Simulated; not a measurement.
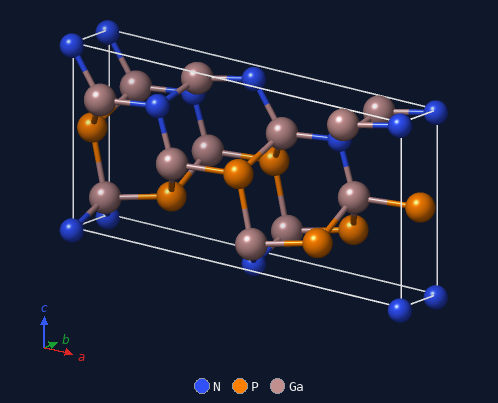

Shown here is a ball-and-stick view of the crystal, taken slightly off an axis. The edges of the conventional unit cell are marked.

Ga₂PN, space group Cm (No. 8), a = 11.61 Å, b = 3.52 Å, c = 6.11 Å, α = 90.00°, β = 100.67°, γ = 90.00°.

Run with difference of finished runs, DFT, PBE, plane waves, PAW and these settings: plane-wave cutoff 420 eV.

Does it come out as a metal, or with a gap?

Answer. A semiconductor at this level, with a gap of 0.30 eV.

Origin of the cell: a structure type filled with these elements by a generator (whether the compound takes this form wasn't checked). Earlier steps of the study, as a rule a relaxation of our own, may have changed the cell and positions, so they can lie some per cent off the listed ones. It was run through an electronic-structure code as a DFT input.
